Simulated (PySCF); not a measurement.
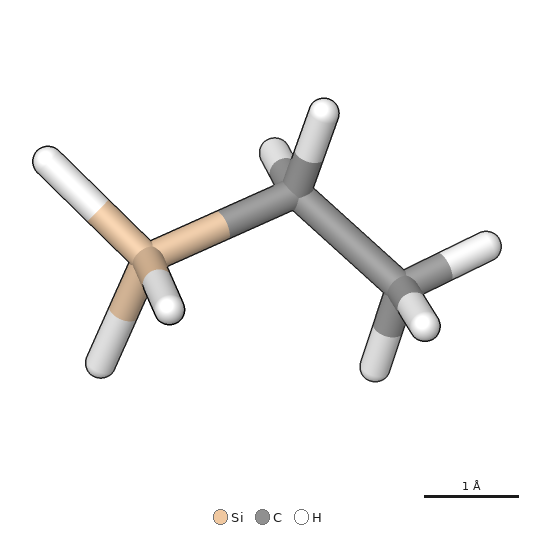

The picture comes from a calculation with PySCF.

A stick model of a molecule. Every bond is drawn as one stick, whatever its order.

**Count the atoms of each element.**

C2H8Si, 11 atoms: 2 carbon, 8 hydrogen and 1 silicon.

**How many bonds of each kind are drawn?**

5 C–H, 3 Si–H, 1 C–Si, 1 C–C. Sticks follow a distance rule.

**How many atoms are distinct by symmetry?**

8: 1 Si, 1 C, 1 C, 2 H, 1 H, 2 H, 1 H, 2 H.

**Give the symmetry (Schoenflies symbol).**

Cs.

The PBE0-D4/def2-TZVP run behind this (11 atoms in its input) took 1.9 min of wall time on 4 threads of Arm Neoverse V2. The host was shared with other jobs, which can slow a run.
